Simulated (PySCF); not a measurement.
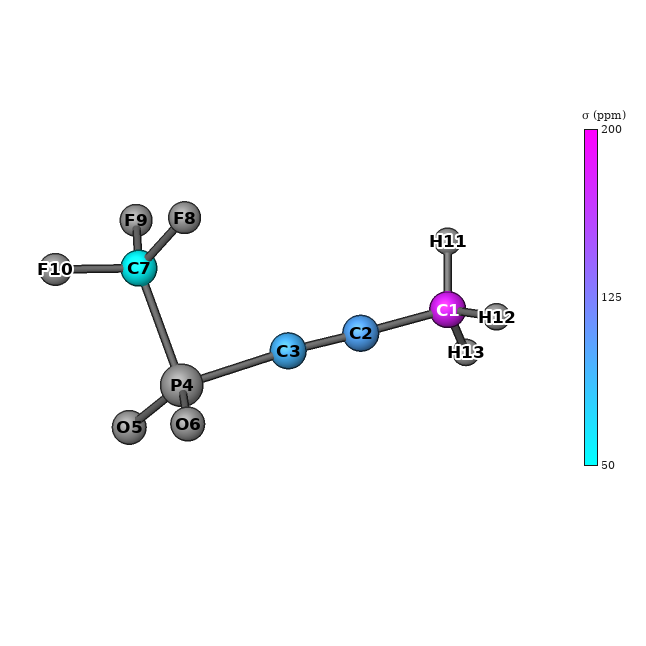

Atoms are coloured by their isotropic NMR shieldings (C only, the others grey). State: charge −1, singlet. Computed geometry: GFN2-xTB optimisation. No frequency run is at hand to confirm it as a minimum. Method: GIAO PBE0/pcSseg-1 NMR shielding, non-relativistic, gas phase (PySCF 2.14.0).

List the isotropic NMR shieldings of the C atoms.

```tsv
atom	σ (ppm)
C1	180.9
C2	100.2
C3	92.4
C7	52.9
```

The geometry is semi-empirical. Around P such bond lengths and angles can be off by a tenth of an ångström or more and by several degrees, and values that hang on the shape move with them.

The PBE0/pcSseg-1 NMR shielding run behind this (13 atoms in its input) needed 85 s (wall time) on one thread (processor not recorded).
